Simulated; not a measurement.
Single-point calculation of CH3InO

The run: single-point calculation of CH3InO, SMILES O=[CH][InH2]. Method and program: RKS PBEsol-d3bjatm/def2-TZVPD.

The geometry comes from this level: PBE0-D4/def2-TZVP.

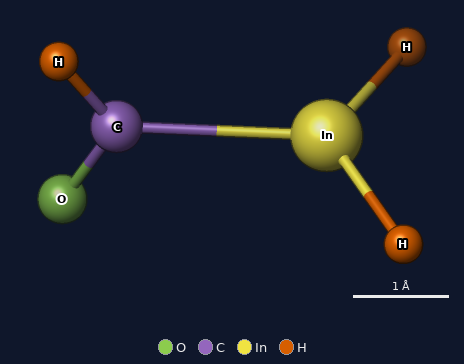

**Figure 1.** The input geometry (ball-and-stick view, seen at a tilt). Sticks mark near contacts. Bond lengths as drawn: C–H 1.12 Å, C–In 2.21 Å, C–O 1.21 Å and H–In 1.72 Å.

## The input
```yaml
crystal:
  periodic: [false, false, false]
  atoms:
    - {symbol: O, position_ang: [-1.097135, -1.592568, 0.489660]}
    - {symbol: C, position_ang: [-0.088079, -1.197468, -0.037351]}
    - {symbol: In, position_ang: [0.190752, 0.999428, -0.038729]}
    - {symbol: H, position_ang: [0.618281, -1.944198, -0.477165]}
    - {symbol: H, position_ang: [-0.513566, 1.926303, -1.310262]}
    - {symbol: H, position_ang: [0.931848, 1.744503, 1.327849]}
basis:
  gaussian: {orbitals: def2-TZVPD, point_charges: [{charge: -1.00, position_ang: [5.335, 0.807, 0.089]}]}
hamiltonian: {xc: {name: PBEsol}, dispersion: d3bjatm}
accuracy: high
scf: {max_iter: 3}
output: {forces: true}
```

Machine: 2 threads of Arm Neoverse V1, 23 GiB of memory available, shared host.

Run as:
```bash
dft run in.yaml --threads 2 --pin off --events-out ev --progress --plain --max-ram 4352MiB
```

## What the program printed
```
Error: invalid value for `basis.gaussian`: such a run doesn't read scf.max_iter; remove what it names
```

## What the run reported

```json
{"quantity": "outcome", "value": "refused by the program"}
```

## What went wrong

This input holds a deliberate fault: key. The program refused the input: “invalid value for `basis.gaussian`: such a run doesn't read scf.max_iter; remove what it names”

Time and hardware: the run behind this (6 atoms in its input) lasted 0.05 s of wall time on 2 threads of Arm Neoverse V1. The machine was shared, and the program was a development build.
